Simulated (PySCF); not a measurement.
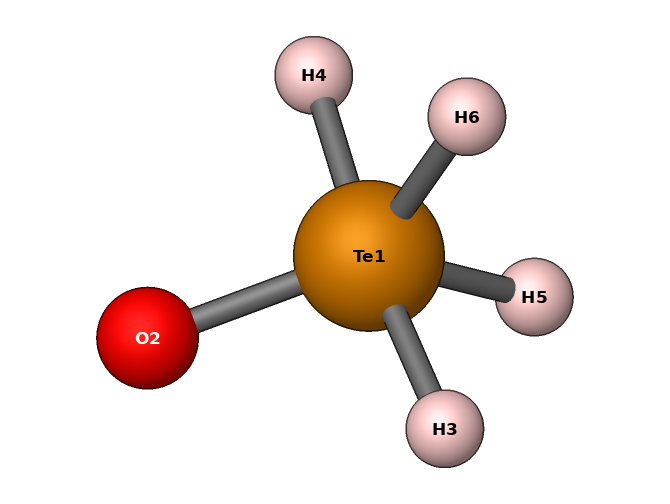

The questions are on atomic polar tensor charges. The computed structure is the end point of a PBE0/def2-TZVP with core potentials optimisation. Method: RKS-based PBE0, Te def2-TZVP with ECP28, O def2-TZVP, H def2-TZVP; scalar-relativistic core potentials; density fitting (PySCF 2.14.0).

Give the atomic polar tensor charges atom by atom.

```
atom  value (e)
 Te1       1.77
  O2      −0.72
  H3      −0.31
  H4      −0.31
  H5      −0.21
  H6      −0.21
```

The PySCF run behind this (6 atoms in its input) took 97 s on 2 threads of Arm Neoverse N1. The host was shared with other jobs.
